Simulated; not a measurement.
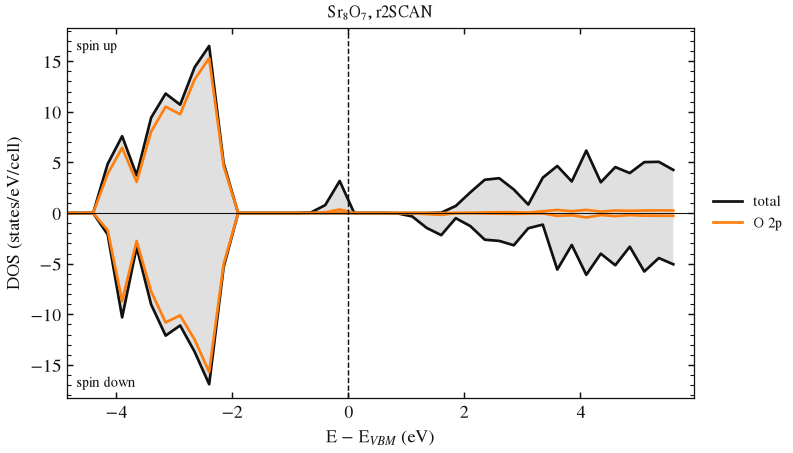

Density of states. Energies are counted from the top of the valence band. The partial curves are projected on Löwdin-orthogonalised atomic shells; they sum to less than the total at higher energies, where shells without a projector contribute. Spin-down states are drawn negative.

Structure: Sr8O7 (defect cell), 15 atoms in the cell, cell charge +1 e; a = 7.23 Å, b = 7.23 Å, c = 7.23 Å, α = 60.00°, β = 60.00°, γ = 60.00°.

DFT with r2SCAN, PAW plane waves, spin-polarised, 4×4×4 k mesh, Fermi-Dirac smearing of 0.1 eV.

**Metal or insulator, going by the density of states?**

There is a gap; over the k points computed it is 0.76 eV.

**Is the cell magnetic? Give the net moment.**

The two spin channels differ: the cell has a net moment of 1.0 μB, with spin up in the majority.

The atoms aren't at rest in this cell (largest force 0.8 eV/Å), so the relaxed material can differ. The cell carries a charge of +1 e on a uniform background.

Run time: the run behind this (15 atoms in its input) took 1.8 min on 2 threads (processor not recorded). The program was a development build.
